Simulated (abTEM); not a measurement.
# High-resolution microscope picture of Mn₃AlC along [001]

Mn₃AlC in the cubic space group Pm3̄m, with a = 3.810 Å. Simulated picture (abTEM, multislice) for a parallel beam of 100 keV electrons through 11 Å of crystal, with a spherical aberration of −8.0 µm and a 35 mrad aperture. Underfocus counts as positive. On the right, the intensity at the marked columns in five pictures at separate settings of the focus.

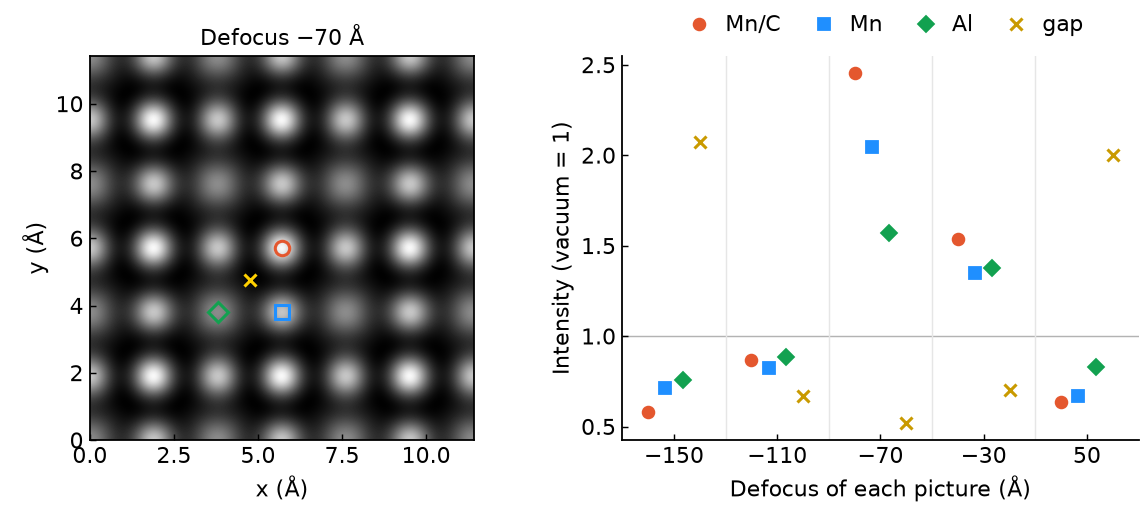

The Mn/C column is dark at a defocus of −150 Å (0.58 of the vacuum level) and bright at −70 Å (2.45). So a spot's brightness alone doesn't tell whether an atom sits there. In the picture shown, the darkest of these places is the gap between the columns (0.52) and the brightest the Mn/C column (2.45). Whether Mn₃AlC takes this structure at room conditions isn't tested here.

Cost of the run (abTEM, HRTEM image, Mn3AlC): 4.8 s of wall time on 1 thread of Intel Xeon at 2.60GHz (Ice Lake), shared host.
